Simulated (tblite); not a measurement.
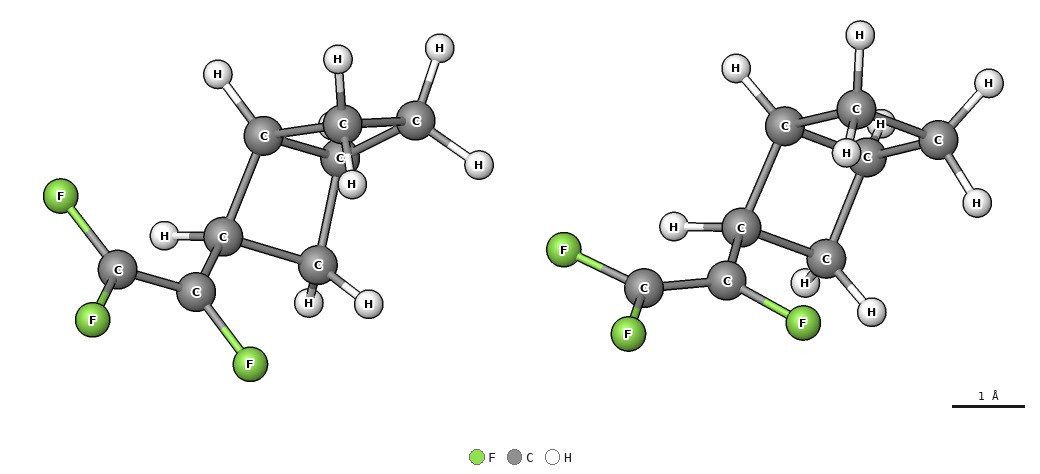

Two geometries of C₈H₉F₃, drawn at one scale. One is the start of a relaxation, the other its converged end. A ball-and-stick model, seen from a free direction.

Method: GFN2-xTB geometry optimisation, gas phase (tblite 0.8.0). 

Which one is relaxed?

Answer. The right one is the relaxed one. Over 104 geometry steps the energy falls by 7.48 kcal/mol. An F atom moves most after the best rigid fit: 0.79 Å. By element the largest moves are F 0.79 Å, H 0.71 Å, C 0.32 Å. Near-neighbour distances that change, for instance: C–F 1.364 → 1.330 Å, C–C 1.546 → 1.535 Å, C–C 1.541 → 1.551 Å, C–C 1.525 → 1.535 Å. Among the angles between lasting bonds that change: F–C–F 118.2° → 110.7°, C–C–H 117.3° → 123.9°, F–C–C 120.4° → 126.5°. Among other motions, torsion angles change about C–C by about 25°. The run took 1.2 s on 2 threads of Intel(R) Xeon(R) Platinum 8259CL CPU @ 2.50GHz (shared host).
